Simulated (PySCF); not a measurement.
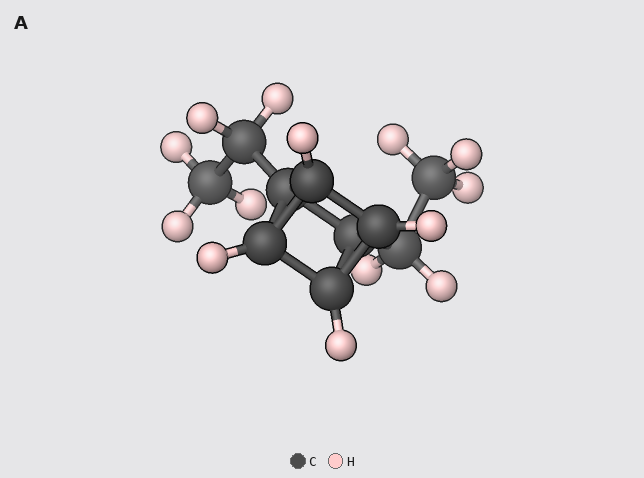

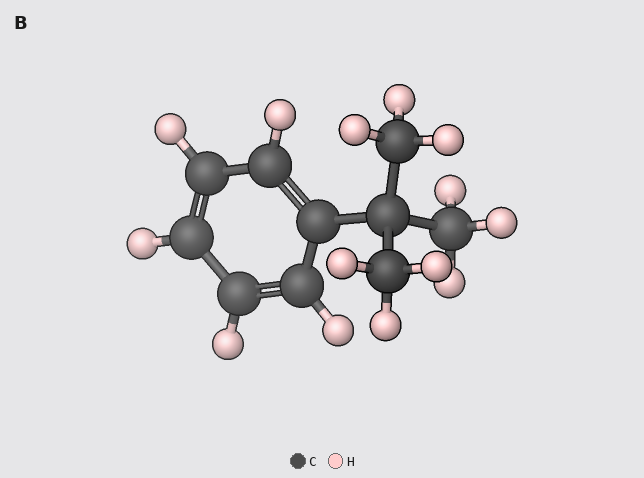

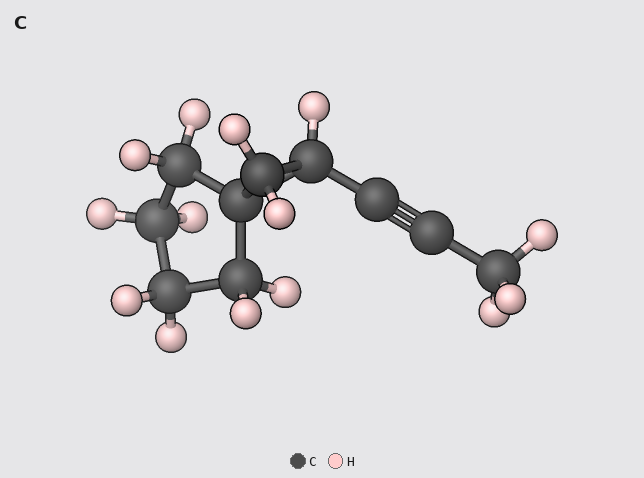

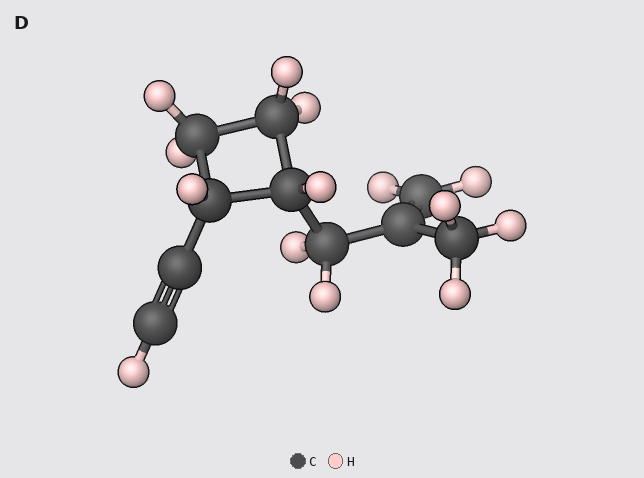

4 stationary structures of one formula. Geometries: GFN2-xTB. Electronic energies: PBE0/pcSseg-1 (PySCF 2.14.0), without zero-point energy. No frequency run is at hand to confirm each as a minimum. Each is one conformer, not always the lowest.

Are they conformers, stereoisomers or constitutional isomers?

Answer. They are constitutional isomers of C10H14: A `CC[C@]12[C@@H]3[C@H]1[C@H]1[C@@H]3[C@]12CC`, B `CC(C)(C)c1ccccc1`, C `CC#C[C@@H]1CC12CCCC2`, D `C#C[C@@H]1CC[C@@H]1CC(=C)C`.

Rank them by energy, lowest first.

Answer. B is lowest; C lies 2.420 eV above it, D lies 3.408 eV above it, A lies 4.390 eV above it.

Time and hardware: 4 timed runs behind this (PBE0/pcSseg-1 NMR shielding; inputs of 24 atoms) took 60 s to 1.9 min of wall time each, on one thread (processor not recorded).
